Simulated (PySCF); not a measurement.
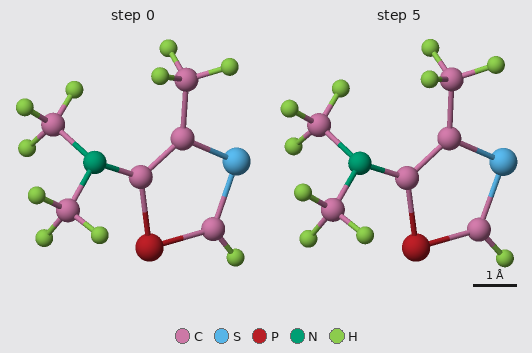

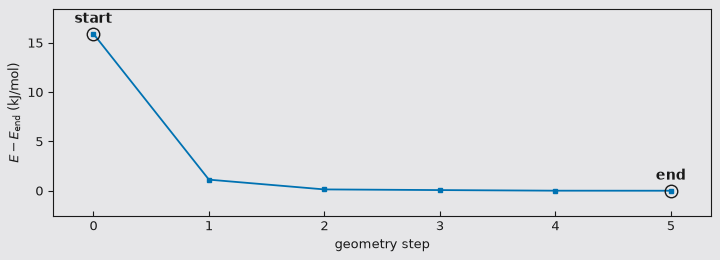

First and last geometry of a relaxation of C$_{6}$H$_{10}$NPS, with the history of the run. Style: ball-and-stick. Shown from a free direction.

The start comes from GFN2-xTB. Its atoms were then displaced at random by about 0.01 Å.

All numbers below come from PBE0-D3(BJ)/def2-SVP geometry optimisation, gas phase in PySCF. 

Read the history and describe the run.

It converged. The largest moves after the best rigid fit, 0.13 Å, are those of H atoms. By element the largest moves are H 0.13 Å, C 0.05 Å, N 0.05 Å, P 0.04 Å, S 0.02 Å. Among the contacts that change: C–H 1.037 → 1.092 Å, C–P 1.734 → 1.707 Å, C–H 1.078 → 1.101 Å, C–C 1.360 → 1.383 Å. Bond angles that change, for instance: S–C–H 120.4° → 116.9°, P–C–H 121.9° → 125.2°, C–N–C 113.9° → 115.9°. Over 5 geometry steps the energy falls by 15.9 kJ/mol. The run took 94 s on 1 thread of Arm Neoverse V2, with other jobs on the host.
